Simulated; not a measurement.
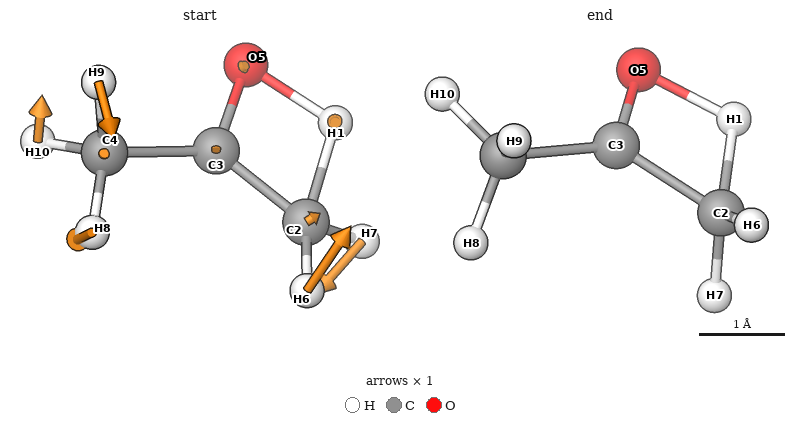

The structure of C3H6O before (left) and after (right) a constrained relaxation, at one scale. The orange arrows give the displacements, at their true length.

A ball-and-stick model, seen from a free direction.

The reaction that was planned forms H1–O5 and breaks H1–C2 (atoms numbered from 1 in input order).

These are results of RKS PBE0-D4/def2-SVP, not measurements. (held fixed: the distance between atoms 1 (H) and 5 (O), the distance between atoms 1 (H) and 2 (C), counting from 1; force threshold 0.08 eV/Å; at most 120 steps)

Summarise the run.

Answer. The optimiser took 20 steps. H6 moves most after the best rigid fit: 0.98 Å. Largest moves by element: H 0.98 Å, C 0.21 Å, O 0.14 Å. Among the contacts that change: C2–C3 1.358 → 1.477 Å, C3–O5 1.329 → 1.246 Å, C2–H6 1.085 → 1.101 Å. Among the angles between lasting bonds that change: C3–C2–H7 122.4° → 111.4°, C3–C2–H6 121.8° → 116.5°, H1–O5–C3 73.7° → 78.1°. Among other motions, groups turn about C3–C4 by about 45°.

Run time: the PBE0-D4/def2-SVP run behind this (10 atoms in its input) needed 15 s on 4 threads (processor not recorded). The program was a development build.
